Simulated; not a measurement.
# Electron transmission: CO in line between two Re chains

The transmission of CO in line between two Re chains, at zero bias (PBE). The grey steps count the channels that the perfect lead has open at each energy, the most that could pass. The atoms stand where they were built, without relaxation. Spin–orbit coupling is left out. Both spins are treated alike.

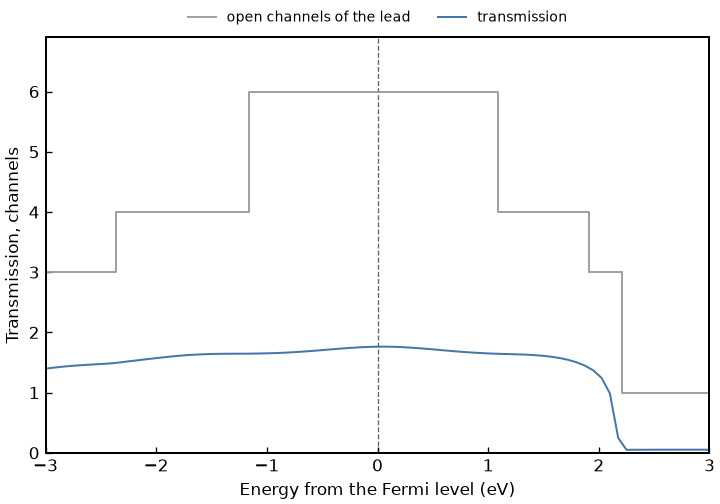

At the Fermi level the lead offers six channels for each spin, of which 1.76 get through. That makes a conductance of 1.76 G₀ (G₀ = 2e²/h). The leads are straight, evenly spaced chains, which a free chain of such atoms needn't be.

Values given without a source come from calculations.

Run time: 34 min on 2 threads of Arm Neoverse V2, shared host (SCF and transmission, PBE, Re14CO, 16 atoms, k-mesh 1×1×3, cutoff 420 eV).
